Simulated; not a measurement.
# Squeezing and shearing wurtzite SiC, size series (200 atoms), part 3 of 3

How stiff is wurtzite SiC, size series (200 atoms), and how do its levels respond to strain?

Kohn-Sham DFT, PBE, PAW (set soft_1), plane waves.

The cell: 100 Si and 100 C. The Brillouin zone is sampled at Γ only.

So far. Step 9 (Volume -10 %): The relaxation converged after 2 steps, 7.0e-6 eV below its start, with a largest force component of 0.025 eV/Å. Step 9 (Volume -10 %): Volume -10 %: the energy stands 16.6 eV above that of the reference, at a pressure of 27.6 GPa.

## (10) Stretched by 1 % along x

The relaxed cell is strained along x alone, which gives the stiffness along x and its coupling to y and z.

Contents of input.yaml:

```yaml
crystal:
  lattice:
    - [15.61432, 0.0, 0.0]
    - [-7.80716, 13.3885, 0.0]
    - [0.0, 0.0, 10.15427]
  atoms:
    [... the 200 atom lines of step 4 ...]
kpoints:
  mp_grid: { grid: [1, 1, 1] }
hamiltonian:
  xc: pbe
  pseudopotentials: { kind: paw, paw: { folder: soft_1 } }
scf:
  occupations: { method: fixed }
output:
  forces: true
  eigenvalues: true
  stress: true
relax:
  f_tol: 0.05
  max_steps: 70
```

Started as:

```
$ dft run input.yaml --threads 4 --pin off --max-ram 8192MiB --backend cpu --events-out ev --progress --plain --runs-dir out
```

Numbers of over 12 decimals in the logs are rounded to 6 here.

What it wrote:

```text
[...]
Warning: at least one further symmetry operation maps every atom of the structure, as the run holds it, onto an atom to within 1.11e-5 (fractional), and is not used: to satisfy it, and what else the atoms miss by up to 2.00e-5, twice crystal.symmetry.tolerance (1.0e-5), an atom would have to move by the tolerance or more, and atoms are only ever moved by less. [...]
[...]
Crystal: 200 atoms, lattice volume = 2122.774 Å³
Basis set: ecut = 420 eV, 41399 PW (Γ), exchange–correlation on 216×216×144 points (8 copies of the dense FFT grid, shifted against one another)
Bands: 600, of which v1, the nominal top of the filled ones, is band 400 counted from 1 (399 counted from 0)
Symmetry: 2 space group operations
[...]
k-points: 1
[...]
SCF iter   1: F=—  HF=-88858.559882 eV  |F-HF|=—  |Δ(HF+E_count)|=         —  Δρ=1.34e-1  dr2=4.73e2  ethr=3.10e-3  ⟨swp⟩=5.0  Hψ=2200  notcnv=0  defer=192
[...]
SCF iter   6: F=—  HF=-88713.860486 eV  |F-HF|=—  |Δ(HF+E_count)|=   4.77e-4  Δρ=4.60e-5  dr2=3.73e-5  ethr=2.60e-7  ⟨swp⟩=2.0  Hψ=599  notcnv=0  defer=198
SCF iter   7: F=-88713.860526 eV  HF=-88713.860531 eV  |F-HF|=4.96e-6  |Δ(HF+E_count)|=   4.49e-5  Δρ=1.79e-5  dr2=8.30e-6  ethr=4.66e-9  ⟨swp⟩=15.0  Hψ=4231  notcnv=0
SCF 1 converged in 7 iterations: F = -88713.860526 eV  dr2 = 8.30e-6
[...]
relax step   1: F+E_penalty+E_count = -88713.86052614 eV  Δ(F+E_penalty+E_count) = +0.000e0 eV  max|allowed force component| = 8.137e-2 eV/Å  Δτ_max = 0.0000 Å  (7 SCF iters, dr2 threshold 6.25e-5 eV, accepted)
[...]
SCF iter   1: F=—  HF=-88713.874191 eV  |F-HF|=—  |Δ(HF+E_count)|=         —  Δρ=3.86e-4  dr2=3.48e-3  ethr=4.05e-7  ⟨swp⟩=2.0  Hψ=1552  notcnv=0  defer=198
[...]
SCF iter   4: F=—  HF=-88713.874935 eV  |F-HF|=—  |Δ(HF+E_count)|=   2.18e-3  Δρ=6.98e-6  dr2=1.03e-6  ethr=6.51e-10  ⟨swp⟩=3.0  Hψ=818  notcnv=0  defer=188
SCF iter   5: F=-88713.874935 eV  HF=-88713.874935 eV  |F-HF|=1.35e-8  |Δ(HF+E_count)|=   1.56e-7  Δρ=2.05e-6  dr2=4.77e-8  ethr=1.25e-11  ⟨swp⟩=10.0  Hψ=3401  notcnv=0
SCF 2 converged in 5 iterations: F = -88713.874935 eV  dr2 = 4.77e-8
[...]
relax step   2: F+E_penalty+E_count = -88713.87493504 eV  Δ(F+E_penalty+E_count) = -1.441e-2 eV  max|allowed force component| = 4.995e-2 eV/Å  Δτ_max = 0.0022 Å  (5 SCF iters, accepted)
SCF converged after 5 iterations
Free energy (F): -88713.874935 eV
[...]
Internal energy: -88713.874935 eV  (E = F + TS)
E sigma→0 (E₀):  -88713.874935 eV
Fermi energy:    9.335286 eV
[...]
Σ components = -88713.874935   (vs F -88713.874935, Δ=0.00e0)
--- Forces (eV/Å), atoms counted from 1 ---
  atom   1  Si     0.00003596    -0.04621381     0.02718254
  atom   2  C      0.00009030     0.04983043    -0.02725768
  atom   3  Si    -0.00001196     0.04617649     0.02731963
  atom   4  C      0.00004199    -0.04984102    -0.02722672
[...]
atom 200  C      0.00003148    -0.04990079    -0.02719993
  max |Σ_I F_I| component: 7.76e-4 eV/Å
--- Stress (GPa, compression-positive) ---
       -5.039703       0.000000       0.000000
        0.000000      -0.904828      -0.000033
        0.000000      -0.000033      -0.329159
  P = ⅓ Tr σ = -2.0912 GPa (-20.912 kbar)
--- Band table (eV) ---
[...]
--- Relaxed structure (2 steps of the walk, 2 accepted, 0 SCFs on fresh bases) ---
  F+E_penalty+E_count = -88713.87493504 eV   max|allowed force component| = 4.995e-2 eV/Å
  atoms:
    - { symbol: Si, position: [0.999631, 0.999937, 0.000855509] }
    - { symbol: C, position: [0.066357, 0.133389, 0.062625] }
    - { symbol: Si, position: [0.066259, 0.133193, 0.250855] }
    - { symbol: C, position: [0.999533, 0.999741, 0.312625] }
[...]
- { symbol: C, position: [0.799533, 0.799741, 0.812624] }
```

It took 62 s on 4 threads of AMD EPYC 9B14 (Zen 4), shared host; peak memory 3.4 GiB; 3.8 min of CPU time.

The program notes that the atoms just miss a symmetry operation.

The relaxation converged after 2 steps, 0.0144 eV below its start, with a largest force component of 0.050 eV/Å.

Stretched by 1 % along x: the energy stands 0.330 eV above that of the reference, at a pressure of -2.09 GPa.

## (11) Compressed by 1 % along x

The relaxed cell is strained along x alone, which gives the stiffness along x and its coupling to y and z.

input.yaml: that of step 10 with these lines changed.

```diff
@@ -2,4 +2,4 @@
   lattice:
-    - [15.61432, 0.0, 0.0]
-    - [-7.80716, 13.3885, 0.0]
+    - [15.30512, 0.0, 0.0]
+    - [-7.65256, 13.3885, 0.0]
     - [0.0, 0.0, 10.15427]
```

What it wrote:

```text
[...]
Crystal: 200 atoms, lattice volume = 2080.738 Å³
Basis set: ecut = 420 eV, 40641 PW (Γ), exchange–correlation on 216×216×144 points (8 copies of the dense FFT grid, shifted against one another)
Bands: 600, of which v1, the nominal top of the filled ones, is band 400 counted from 1 (399 counted from 0)
Symmetry: 2 space group operations
[...]
k-points: 1
[...]
SCF iter   1: F=—  HF=-88863.973043 eV  |F-HF|=—  |Δ(HF+E_count)|=         —  Δρ=1.38e-1  dr2=4.85e2  ethr=3.10e-3  ⟨swp⟩=5.0  Hψ=2204  notcnv=0  defer=188
[...]
SCF iter   7: F=-88713.849539 eV  HF=-88713.849542 eV  |F-HF|=2.84e-6  |Δ(HF+E_count)|=   4.37e-5  Δρ=1.55e-5  dr2=6.00e-6  ethr=4.35e-9  ⟨swp⟩=15.0  Hψ=4237  notcnv=0
SCF 1 converged in 7 iterations: F = -88713.849539 eV  dr2 = 6.00e-6
[...]
relax step   1: F+E_penalty+E_count = -88713.84953896 eV  Δ(F+E_penalty+E_count) = +0.000e0 eV  max|allowed force component| = 9.215e-2 eV/Å  Δτ_max = 0.0000 Å  (7 SCF iters, dr2 threshold 6.25e-5 eV, accepted)
[...]
relax step   2: F+E_penalty+E_count = -88713.86637187 eV  Δ(F+E_penalty+E_count) = -1.683e-2 eV  max|allowed force component| = 5.623e-2 eV/Å  Δτ_max = 0.0023 Å  (5 SCF iters, accepted)
[...]
relax step   3: F+E_penalty+E_count = -88713.87762016 eV  Δ(F+E_penalty+E_count) = -1.125e-2 eV  max|allowed force component| = 2.104e-3 eV/Å  Δτ_max = 0.0025 Å  (5 SCF iters, accepted)
SCF converged after 5 iterations
Free energy (F): -88713.877620 eV
[...]
Internal energy: -88713.877620 eV  (E = F + TS)
E sigma→0 (E₀):  -88713.877620 eV
Fermi energy:    9.620063 eV
[...]
--- Forces (eV/Å), atoms counted from 1 ---
  atom   1  Si     0.00010344     0.00168443    -0.00042645
  atom   2  C      0.00001088    -0.00068166     0.00013154
  atom   3  Si     0.00005547    -0.00193339    -0.00003409
  atom   4  C     -0.00000302     0.00066606     0.00018933
  atom   5  Si    -0.00003676     0.00184924    -0.00044944
  atom   6  C      0.00003094    -0.00066412     0.00018529
  atom   7  Si     0.00015252    -0.00187121    -0.00015156
  atom   8  C      0.00007691     0.00066236     0.00022530
  atom   9  Si    -0.00008188     0.00187825    -0.00012208
  atom  10  C      0.00003657    -0.00078055     0.00013765
  atom  11  Si    -0.00003890    -0.00176114    -0.00033290
  atom  12  C      0.00006246     0.00067064     0.00018003
  atom  13  Si     0.00006570     0.00177057    -0.00012862
  atom  14  C      0.00010802    -0.00078793     0.00019335
[...]
atom 199  Si     0.00025700    -0.00180453    -0.00005059
  atom 200  C      0.00003287     0.00071467     0.00015682
  max |Σ_I F_I| component: 1.87e-4 eV/Å
--- Stress (GPa, compression-positive) ---
        5.078904       0.000000       0.000000
        0.000000       1.070805       0.000001
        0.000000       0.000001       0.466269
  P = ⅓ Tr σ = 2.2053 GPa (22.053 kbar)
--- Band table (eV) ---
[...]
--- Relaxed structure (3 steps of the walk, 3 accepted, 0 SCFs on fresh bases) ---
  F+E_penalty+E_count = -88713.87762016 eV   max|allowed force component| = 2.104e-3 eV/Å
  atoms:
    - { symbol: Si, position: [0.999624, 0.999923, 0.000671739] }
    - { symbol: C, position: [0.066112, 0.132900, 0.062810] }
    - { symbol: Si, position: [0.066266, 0.133208, 0.250670] }
    - { symbol: C, position: [0.999777, 1.000230, 0.312809] }
[...]
- { symbol: C, position: [0.799778, 0.800230, 0.812809] }
```

The job ended after 85 s (4 threads; peak memory 3.4 GiB).

The relaxation converged after 3 steps, 0.0281 eV below its start, with a largest force component of 0.0021 eV/Å.

Compressed by 1 % along x: the energy stands 0.327 eV above that of the reference, at a pressure of 2.21 GPa.

## (12) Sheared by 2 % in xy

A shear of the relaxed cell gives the modulus that volume changes can't reach.

input.yaml: that of step 11 with these lines changed.

```diff
@@ -2,4 +2,4 @@
   lattice:
-    - [15.30512, 0.0, 0.0]
-    - [-7.65256, 13.3885, 0.0]
+    - [15.45972, 0.1546, 0.0]
+    - [-7.59598, 13.3112, 0.0]
     - [0.0, 0.0, 10.15427]
```

What it wrote:

```text
[...]
Crystal: 200 atoms, lattice volume = 2101.546 Å³
Basis set: ecut = 420 eV, 41025 PW (Γ), exchange–correlation on 216×216×144 points (8 copies of the dense FFT grid, shifted against one another)
Bands: 600, of which v1, the nominal top of the filled ones, is band 400 counted from 1 (399 counted from 0)
Symmetry: 100 space group operations
[...]
k-points: 1
[...]
SCF iter   1: F=—  HF=-88861.111590 eV  |F-HF|=—  |Δ(HF+E_count)|=         —  Δρ=1.36e-1  dr2=4.79e2  ethr=3.10e-3  ⟨swp⟩=5.0  Hψ=2198  notcnv=0  defer=192
[...]
SCF iter   7: F=-88713.617182 eV  HF=-88713.617180 eV  |F-HF|=1.29e-6  |Δ(HF+E_count)|=   4.52e-5  Δρ=7.16e-6  dr2=8.58e-7  ethr=3.75e-9  ⟨swp⟩=15.0  Hψ=4236  notcnv=0
SCF 1 converged in 7 iterations: F = -88713.617182 eV  dr2 = 8.58e-7
[...]
relax step   1: F+E_penalty+E_count = -88713.61718164 eV  Δ(F+E_penalty+E_count) = +0.000e0 eV  max|allowed force component| = 1.689e-1 eV/Å  Δτ_max = 0.0000 Å  (7 SCF iters, dr2 threshold 6.25e-5 eV, accepted)
[...]
relax step   2: F+E_penalty+E_count = -88713.66422143 eV  Δ(F+E_penalty+E_count) = -4.704e-2 eV  max|allowed force component| = 1.039e-1 eV/Å  Δτ_max = 0.0043 Å  (5 SCF iters, accepted)
[...]
relax step   3: F+E_penalty+E_count = -88713.69393665 eV  Δ(F+E_penalty+E_count) = -2.972e-2 eV  max|allowed force component| = 1.454e-2 eV/Å  Δτ_max = 0.0035 Å  (5 SCF iters, accepted)
SCF converged after 5 iterations
Free energy (F): -88713.693937 eV
[...]
Internal energy: -88713.693937 eV  (E = F + TS)
E sigma→0 (E₀):  -88713.693937 eV
Fermi energy:    9.525795 eV
[...]
--- Forces (eV/Å), atoms counted from 1 ---
  atom   1  Si     0.01453796     0.00094487    -0.00040350
  atom   2  C     -0.00405195    -0.00042781     0.00040433
  atom   3  Si    -0.01453796    -0.00094487    -0.00040350
  atom   4  C      0.00405195     0.00042781     0.00040433
  atom   5  Si     0.01453796     0.00094487    -0.00040350
  atom   6  C     -0.00405195    -0.00042781     0.00040433
  atom   7  Si    -0.01453796    -0.00094487    -0.00040350
  atom   8  C      0.00405195     0.00042781     0.00040433
  atom   9  Si     0.01453796     0.00094487    -0.00040350
  atom  10  C     -0.00405195    -0.00042781     0.00040433
  atom  11  Si    -0.01453796    -0.00094487    -0.00040350
  atom  12  C      0.00405195     0.00042781     0.00040433
  atom  13  Si     0.01453796     0.00094487    -0.00040350
  atom  14  C     -0.00405195    -0.00042781     0.00040433
[...]
atom 199  Si    -0.01453796    -0.00094487    -0.00040350
  atom 200  C      0.00405195     0.00042781     0.00040433
  max |Σ_I F_I| component: 8.31e-5 eV/Å
--- Stress (GPa, compression-positive) ---
       -0.031042      -3.875619       0.000000
       -3.875620       0.104978      -0.000000
       -0.000000       0.000000      -0.018943
  P = ⅓ Tr σ = 0.0183 GPa (0.183 kbar)
--- Band table (eV) ---
[...]
--- Relaxed structure (3 steps of the walk, 3 accepted, 0 SCFs on fresh bases) ---
  F+E_penalty+E_count = -88713.69393665 eV   max|allowed force component| = 1.454e-2 eV/Å
  atoms:
    - { symbol: Si, position: [0.999477, 0.999896, 0.000805533] }
    - { symbol: C, position: [0.066774, 0.133211, 0.062674] }
    - { symbol: Si, position: [0.066413, 0.133234, 0.250806] }
    - { symbol: C, position: [0.999116, 0.999919, 0.312674] }
[...]
- { symbol: C, position: [0.799116, 0.799919, 0.812674] }
```

It took 74 s on 4 threads; peak memory 3.2 GiB; 4.6 min of CPU time.

The relaxation converged after 3 steps, 0.0768 eV below its start, with a largest force component of 0.015 eV/Å.

Sheared by 2 % in xy: the energy stands 0.511 eV above that of the reference, at a pressure of 0.0183 GPa.

## (13) Pressure against volume

Atoms are relaxed at each volume, in the scaled cell.

| volume change (%) | volume (Å³/atom) | energy change (meV/atom) | pressure (GPa) | largest move on relaxing (Å) | bonds | gap (eV) |
| --- | --- | --- | --- | --- | --- | --- |
| -10 | 9.458 | 83.17 | 27.63 | 0.00 | 400 | 2.81 |
| -6 | 9.878 | 27.90 | 14.92 | 0.00 | 400 | 2.86 |
| -3 | 10.194 | 6.59 | 6.91 | 0.00 | 400 | 2.89 |
| +0 | 10.509 | 0.00 | 0.00 | - | 400 | 2.92 |
| +3 | 10.824 | 6.03 | -5.96 | 0.00 | 400 | 2.91 |
| +6 | 11.139 | 22.89 | -11.09 | 0.00 | 400 | 2.86 |

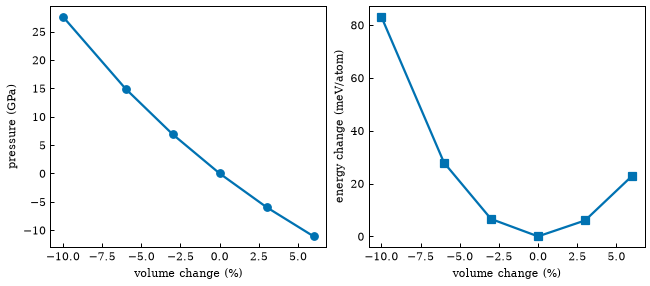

Pressure and energy against volume.

## (14) Uniaxial strain and shear

Stress (GPa, compression positive) less that of the relaxed cell, atoms relaxed:

| strain | xx | yy | zz | xy | energy change (meV/atom) |
| --- | --- | --- | --- | --- | --- |
| stretched by 1 % along x | -5.036 | -0.901 | -0.330 | 0.000 | 1.65 |
| compressed by 1 % along x | 5.083 | 1.075 | 0.465 | 0.000 | 1.64 |
| sheared by 2 % in xy | -0.027 | 0.109 | -0.020 | -3.876 | 2.55 |

## (15) Findings

The bulk modulus, from the slope of pressure against ln V over the three points nearest the relaxed volume, is 214 GPa; a quadratic over all points gives a pressure derivative of about 4.2. The gap goes from 2.81 eV at the smallest volume to 2.86 eV at the largest, not monotonically (lowest 2.81, highest 2.92 eV), on the run's k-points. In the Cartesian axes of the cell, finite differences give C11 = 506, C12 = 98.8, C13 = 39.8 and C66 = 194 GPa (the shear of 2 % is the engineering strain, εxy = 0.01).

Caveats: Strains are finite and relaxations stop at the force tolerance of the input, which can leave moduli too stiff; they are those of a static cell at zero temperature. Volumes are changed with the cell's shape held, so in an anisotropic solid the modulus lies over the one under free hydrostatic load. The program notes that the SCF threshold of the relaxations is loose for the stress.

The DFT runs together took 11 min of wall time.

[Logs are printed without paths, hosts, clocks, repeated set-up lines and the standing remarks that a program may print on its own settings, such as how far it seeks lower states.]

[Hosts, paths, dates, database ids (printed as entryN), source tags and the programs' standing remarks are cut or masked in the printed files.]
